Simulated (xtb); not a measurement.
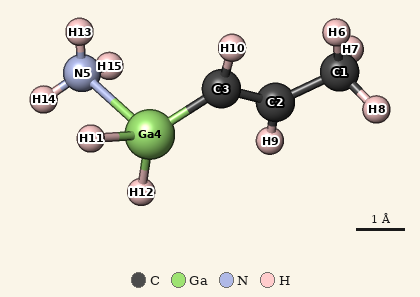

*The input geometry (ball-and-stick view, seen at a tilt; atoms are numbered from 1 in the order of the input). Sticks mark near contacts.*

## Geometry relaxation, with input and output: C3H10GaN (part 1 of 3)

The run: geometry relaxation of C3H10GaN. Method and program: GFN2-xTB (xtb 6.7.1).

**Input (mol.coord)**
```
$coord
     -0.318343262954      5.343710843433     -0.340415264090  c
     -0.552253562661      2.562827672956     -0.913814862085  c
      1.289568004706      0.675766062166     -0.374638204207  c
      0.803303678317     -2.537599829192     -1.431070696918  ga
     -0.593997612754     -4.781536218618      2.059196763482  n
      1.521928728990      5.659786435038      0.777678992067  h
     -2.048047379347      5.813553449799      0.949625172147  h
     -0.268775746706      6.478548073055     -2.208560716373  h
     -2.091870128177      1.929996188342     -1.992338253193  h
      3.002396866805      1.538331551752      0.710877173562  h
      3.183130273365     -4.732856873648     -1.706195923402  h
     -1.459586664138     -3.492081597480     -3.052191150189  h
      0.689296501218     -4.456597811489      3.396650428186  h
     -0.955143172431     -6.525451075468      1.442786998891  h
     -2.335040085894     -3.762728173049      2.572975502245  h
$end
```

**File xtb.inp**
```
$chrg 0
$spin 0
$opt
   hessian=old
$end
```

Launched with:
```bash
xtb --opt normal -I xtb.inp -- mol.coord | tee mol.out
```

**What the program printed**
```
* xtb version 6.7.1
   ID    Z sym.   atoms
    1    6 c      1-3
    2   31 ga     4
    3    7 n      5
    4    1 h      6-15

           -------------------------------------------------
          |                Calculation Setup                |
           -------------------------------------------------

          program call               : xtb --opt normal -I xtb.inp -- mol.coord
          coordinate file            : mol.coord
          omp threads                :                     1

           -------------------------------------------------
          |                 G F N 2 - x T B                 |
           -------------------------------------------------

      * Hamiltonian:
        H0-scaling (s, p, d)           1.850000    2.230000    2.230000
        zeta-weighting                 0.500000
      * Dispersion:
        s8                             2.700000
        a1                             0.520000
        a2                             5.000000
        s9                             5.000000
      * Repulsion:
        kExp                           1.500000    1.000000
        rExp                           1.000000
      * Coulomb:
        alpha                          2.000000
        third order                    shell-resolved
        anisotropic                    true
        a3                             3.000000
        a5                             4.000000
        cn-shift                       1.200000
        cn-exp                         4.000000
        max-rad                        5.000000

          ...................................................
          :                      SETUP                      :
          :.................................................:
          :  # basis functions                  36          :
          :  # atomic orbitals                  35          :
          :  # shells                           21          :
          :  # electrons                        30          :
          :  max. iterations                   250          :
          :  Hamiltonian                  GFN2-xTB          :
          :  restarted?                      false          :
          :  GBSA solvation                  false          :
          :  PC potential                    false          :
          :  electronic temp.          300.0000000     K    :
          :  accuracy                    1.0000000          :
          :  -> integral cutoff          0.2500000E+02      :
          :  -> integral neglect         0.1000000E-07      :
          :  -> SCF convergence          0.1000000E-05 Eh   :
          :  -> wf. convergence          0.1000000E-03 e    :
          :  Broyden damping             0.4000000          :
          :  net charge                          0          :
          :  unpaired electrons                  0          :
          ...................................................

 iter      E             dE          RMSdq      gap      omega  full diag
   1    -15.5804241 -0.155804E+02  0.796E+00    3.88       0.0  T
   2    -15.6903214 -0.109897E+00  0.626E+00    3.85       1.0  T
   3    -15.7054252 -0.151038E-01  0.471E+00    4.00       1.0  T
   4    -15.5721664  0.133259E+00  0.395E+00    3.47       1.0  T
   5    -15.7175202 -0.145354E+00  0.457E-01    3.52       1.0  T
   6    -15.7178689 -0.348733E-03  0.214E-01    3.61       1.0  T
   7    -15.7178802 -0.112493E-04  0.125E-01    3.62       1.0  T
   8    -15.7178839 -0.369217E-05  0.371E-02    3.63       1.0  T
   9    -15.7178843 -0.430190E-06  0.614E-03    3.63       4.2  T
  10    -15.7178844 -0.890061E-07  0.426E-03    3.63       6.1  T
  11    -15.7178844 -0.296736E-07  0.123E-03    3.63      21.0  T
  12    -15.7178844 -0.319944E-08  0.502E-04    3.63      51.5  T
  13    -15.7178844 -0.305569E-09  0.826E-05    3.63     312.6  T

   *** convergence criteria satisfied after 13 iterations ***

         #    Occupation            Energy/Eh            Energy/eV
      -------------------------------------------------------------
         1        2.0000           -0.6474589             -17.6183
       ...           ...                  ...                  ...
         9        2.0000           -0.4791204             -13.0375
        10        2.0000           -0.4705592             -12.8046
        11        2.0000           -0.4445393             -12.0965
        12        2.0000           -0.4342238             -11.8158
        13        2.0000           -0.3919378             -10.6652
        14        2.0000           -0.3890804             -10.5874
        15        2.0000           -0.3758911             -10.2285 (HOMO)
        16                         -0.2424570              -6.5976 (LUMO)
        17                         -0.1246945              -3.3931
        18                         -0.0986054              -2.6832
        19                         -0.0501597              -1.3649
        20                         -0.0346292              -0.9423
       ...                                ...                  ...
        35                          1.2858308              34.9892
      -------------------------------------------------------------
                  HL-Gap            0.1334342 Eh            3.6309 eV
             Fermi-level           -0.3091740 Eh           -8.4131 eV

 SCC (total)                   0 d,  0 h,  0 min,  0.020 sec
 SCC setup                      ...        0 min,  0.000 sec (  0.960%)
 Dispersion                     ...        0 min,  0.000 sec (  0.771%)
 classical contributions        ...        0 min,  0.000 sec (  0.229%)
 integral evaluation            ...        0 min,  0.003 sec ( 13.476%)
 iterations                     ...        0 min,  0.010 sec ( 52.043%)
 molecular gradient             ...        0 min,  0.006 sec ( 31.207%)
 printout                       ...        0 min,  0.000 sec (  1.159%)

         :::::::::::::::::::::::::::::::::::::::::::::::::::::
         ::                     SUMMARY                     ::
         :::::::::::::::::::::::::::::::::::::::::::::::::::::
         :: total energy             -15.535323948444 Eh    ::
         :: gradient norm              0.217866136482 Eh/a0 ::
         :: HOMO-LUMO gap              3.630928864540 eV    ::
         ::.................................................::
         :: SCC energy               -15.717873702951 Eh    ::
         :: -> isotropic ES            0.025921624240 Eh    ::
         :: -> anisotropic ES          0.008073625917 Eh    ::
         :: -> anisotropic XC          0.012338746183 Eh    ::
         :: -> dispersion             -0.008158750702 Eh    ::
         :: repulsion energy           0.182549754507 Eh    ::
         :: add. restraining           0.000000000000 Eh    ::
         :: total charge              -0.000000000000 e     ::
         :::::::::::::::::::::::::::::::::::::::::::::::::::::

      -----------------------------------------------------------
     |                   =====================                   |
     |                        A N C O P T                        |
     |                   =====================                   |
     |               Approximate Normal Coordinate               |
     |                Rational Function Optimizer                |
      -----------------------------------------------------------
      -----------------------------------------------------------
     |                   =====================                   |
     |                        A N C O P T                        |
     |                   =====================                   |
     |               Approximate Normal Coordinate               |
     |                Rational Function Optimizer                |
      -----------------------------------------------------------

          ...................................................
          :                      SETUP                      :
          :.................................................:
          :   optimization level            normal          :
          :   max. optcycles                   200          :
          :   ANC micro-cycles                  20          :
          :   degrees of freedom                39          :
          :.................................................:
          :   RF solver                   davidson          :
          :   write xtbopt.log                true          :
          :   linear?                        false          :
          :   energy convergence         0.5000000E-05 Eh   :
          :   grad. convergence          0.1000000E-02 Eh/α :
          :   maxmium RF displ.          1.0000000          :
          :   Hlow (freq-cutoff)         0.1000000E-01      :
          :   Hmax (freq-cutoff)         5.0000000          :
          :   S6 in model hess.         20.0000000          :
          ...................................................

generating ANC from exact Hessian ...
Using Lindh-Hessian (1995)
 Shifting diagonal of input Hessian by    9.7147747878429721E-003
 Lowest  eigenvalues of input Hessian
    0.000000    0.000000    0.000000    0.000000    0.000000    0.000000
    0.010000    0.010352    0.011204    0.011373    0.011872    0.013588
    0.013906    0.015562    0.016765    0.017374    0.019734    0.026553
 Highest eigenvalues
    0.915317    1.053451    1.240315    1.317727    1.505909    1.532297

........................................................................
.............................. CYCLE    1 ..............................
........................................................................

 iter      E             dE          RMSdq      gap      omega  full diag
   1    -15.7178844 -0.157179E+02  0.627E-05    3.63       0.0  T
   2    -15.7178844 -0.648370E-12  0.283E-05    3.63     911.8  T
   3    -15.7178844  0.837552E-11  0.311E-05    3.63     829.3  T
     SCC iter.                  ...        0 min,  0.004 sec
     gradient                   ...        0 min,  0.006 sec
 * total energy  :   -15.5353239 Eh     change        0.4048317E-11 Eh
   gradient norm :     0.2178661 Eh/α   predicted     0.0000000E+00 (-100.00%)
   displ. norm   :     0.3452228 α      lambda       -0.5385283E-01
   maximum displ.:     0.1330231 α      in ANC's #25, #29, #21, ...

........................................................................
.............................. CYCLE    2 ..............................
........................................................................

 iter      E             dE          RMSdq      gap      omega  full diag
   1    -15.7743045 -0.157743E+02  0.141E+00    4.12       0.0  T
   2    -15.7750018 -0.697285E-03  0.611E-01    4.25       1.0  T
   3    -15.7747666  0.235221E-03  0.350E-01    4.30       1.0  T
   4    -15.7747242  0.424445E-04  0.207E-01    4.27       1.0  T
   5    -15.7751363 -0.412137E-03  0.434E-02    4.30       1.0  T
   6    -15.7751375 -0.122230E-05  0.210E-02    4.30       1.2  T
   7    -15.7751380 -0.493500E-06  0.901E-03    4.30       2.9  T
   8    -15.7751382 -0.167458E-06  0.419E-03    4.30       6.2  T
   9    -15.7751382 -0.438129E-07  0.222E-03    4.30      11.6  T
  10    -15.7751382 -0.863834E-08  0.252E-04    4.30     102.4  T
  11    -15.7751382 -0.272795E-10  0.726E-05    4.30     355.9  T
     SCC iter.                  ...        0 min,  0.008 sec
     gradient                   ...        0 min,  0.006 sec
 * total energy  :   -15.5727596 Eh     change       -0.3743569E-01 Eh
   gradient norm :     0.0885036 Eh/α   predicted    -0.3013547E-01 ( -19.50%)
   displ. norm   :     0.2407023 α      lambda       -0.1462825E-01
   maximum displ.:     0.0959098 α      in ANC's #10, #29, #24, ...

........................................................................
.............................. CYCLE    3 ..............................
........................................................................

 iter      E             dE          RMSdq      gap      omega  full diag
   1    -15.8054842 -0.158055E+02  0.835E-01    4.51       0.0  T
   2    -15.8058547 -0.370417E-03  0.365E-01    4.54       1.0  T
   3    -15.8058502  0.441710E-05  0.207E-01    4.56       1.0  T
   4    -15.8057941  0.561688E-04  0.114E-01    4.54       1.0  T
   5    -15.8059137 -0.119671E-03  0.365E-02    4.56       1.0  T
   6    -15.8059166 -0.280936E-05  0.185E-02    4.56       1.4  T
   7    -15.8059174 -0.886964E-06  0.101E-02    4.56       2.6  T
   8    -15.8059179 -0.435985E-06  0.402E-03    4.56       6.4  T
   9    -15.8059179 -0.522372E-07  0.170E-03    4.56      15.2  T
  10    -15.8059179 -0.431630E-08  0.195E-04    4.56     132.2  T
  11    -15.8059179 -0.942535E-11  0.609E-05    4.56     423.9  T
     SCC iter.                  ...        0 min,  0.009 sec
     gradient                   ...        0 min,  0.006 sec
 * total energy  :   -15.5795080 Eh     change       -0.6748345E-02 Eh
   gradient norm :     0.0224747 Eh/α   predicted    -0.7737886E-02 (  14.66%)
   displ. norm   :     0.1248151 α      lambda       -0.1289636E-02
   maximum displ.:     0.0519806 α      in ANC's #9, #15, #14, ...

........................................................................
.............................. CYCLE    4 ..............................
........................................................................
```

The xtb run behind this (15 atoms in its input) took 0.3 s (wall time) on one thread of Intel Xeon at 2.5 GHz (Skylake/Cascade Lake). The host was shared, so the time is rough.
